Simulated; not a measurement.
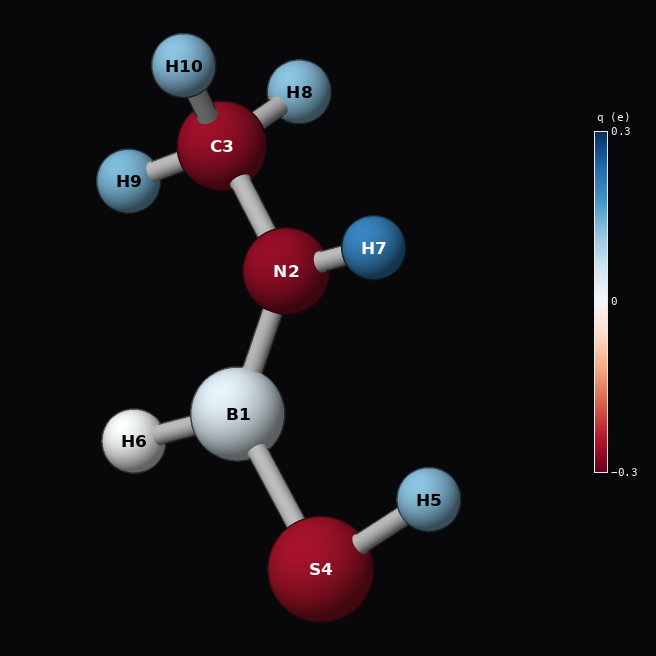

Atoms are coloured by their Mulliken charges. Computed geometry: PBE0-D4/def2-TZVP optimisation. Properties computed with RKS PBE0-D4/def2-TZVP.

List the Mulliken charges.

```json
{"atom": "B1", "value (e)": "0.04"}
{"atom": "N2", "value (e)": "−0.26"}
{"atom": "C3", "value (e)": "−0.26"}
{"atom": "S4", "value (e)": "−0.25"}
{"atom": "H5", "value (e)": "0.13"}
{"atom": "H6", "value (e)": "0.01"}
{"atom": "H7", "value (e)": "0.20"}
{"atom": "H8", "value (e)": "0.13"}
{"atom": "H9", "value (e)": "0.14"}
{"atom": "H10", "value (e)": "0.13"}
```

Mulliken values depend strongly on the basis set and can even reverse the polarity of a bond.

Time and hardware: the PBE0-D4/def2-TZVP run behind this (10 atoms in its input) took 2.1 min of wall time on 4 threads of AMD EPYC. The host was shared, and the program was a development build.
